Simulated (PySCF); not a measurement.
**C$_{2}$H$_{3}$F$_{3}$N (SMILES [NH]CC(F)(F)F) (doublet): density, localisation and related maps**

```xyz
9

N    -1.6662    0.0521   -0.0328
C    -0.4102    0.5455    0.2822
C     0.7996   -0.3166   -0.1080
F     0.7302   -0.7317   -1.3804
F     1.9537    0.3551    0.0232
F     0.8997   -1.4153    0.6520
H    -1.6451   -0.7714   -0.6288
H    -0.3636    0.7530    1.3648
H    -0.2845    1.5352   -0.1973
```

Geometry: GFN2-xTB.

Level of theory: UKS B3LYP, pcH-1 on C F H N, non-relativistic, mean-field spin-orbit, GIAO in PySCF 2.14.0, density-fitted response routines.

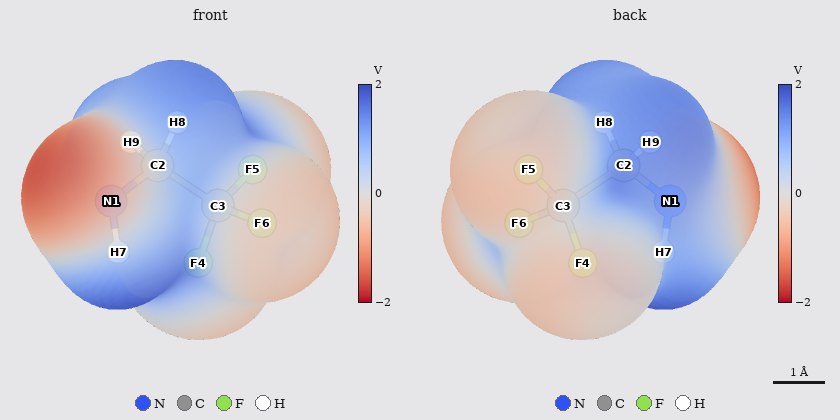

Figure 1. The electrostatic potential painted on the density surface at 0.002 e/bohr³, seen from the front and from behind; the colour scale runs from red (negative) to blue (positive).

**Describe the electrostatic potential map.**

The most negative region (about −1.5 V) lies over N1, the most positive (about +1.8 V) over H7. N1 is a likely acceptor of a hydrogen bond.

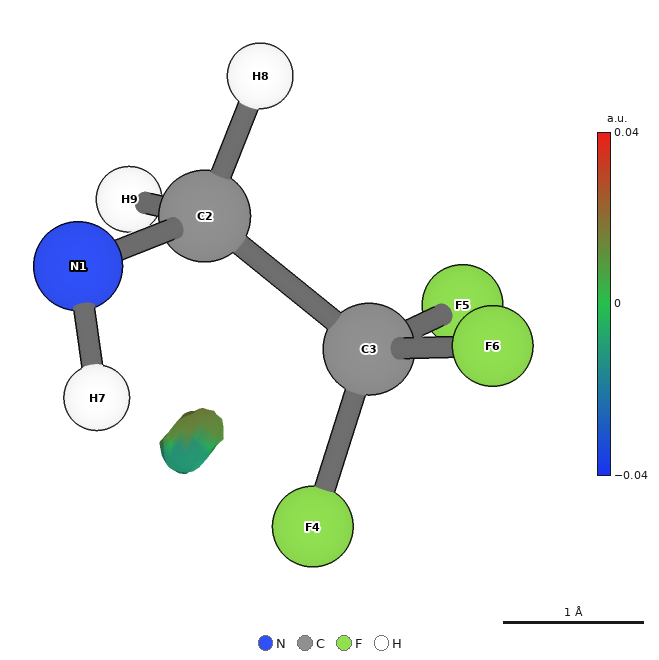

Figure 2. Non-covalent interaction (NCI) plot: the surface where the reduced density gradient is 0.5, for densities under 0.05 a.u., coloured by sign(λ₂)ρ; seen at a tilt.

**Identify the weak interactions.**

Near H7, F4 and N1: mostly steric crowding (olive to red).

Timing: the PySCF run behind this (9 atoms in its input) took 47 s on one thread of AMD EPYC, with a peak memory of 0.56 GiB. The host was shared with other jobs.
